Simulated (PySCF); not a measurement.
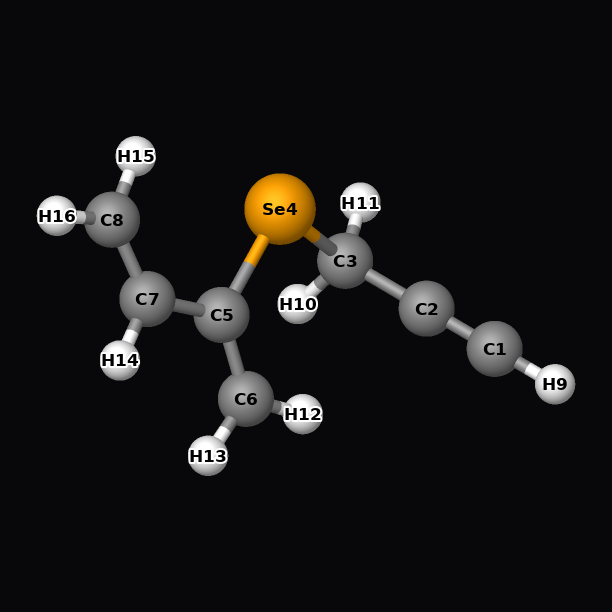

Every bond is drawn as one stick. The geometry was computed by an optimisation with PBE0-D3(BJ)/def2-SVP. No frequency run is at hand to confirm it as a minimum. Level of theory: PBE0/pcSseg-1 in cyclohexane (IEF-PCM) (PySCF 2.14.0).

List the Mayer bond orders of C1–C2, C2–C3, C3–Se4, Se4–C5, C5–C6, C5–C7, C7–C8 (bonds between heavy atoms, one of each equivalent set).

```
  bond  Mayer order  length (Å)
 C1–C2         2.54       1.211
 C2–C3         0.98       1.448
C3–Se4         1.07       1.960
Se4–C5         1.00       1.911
 C5–C6         1.83       1.344
 C5–C7         1.06       1.465
 C7–C8         1.92       1.338
```

Run time: the PBE0/pcSseg-1 NMR shielding run behind this (16 atoms in its input) took 58 s on one thread of Arm Neoverse N1, with a peak memory of 1.1 GiB. The host was shared with other jobs, which can slow a run.
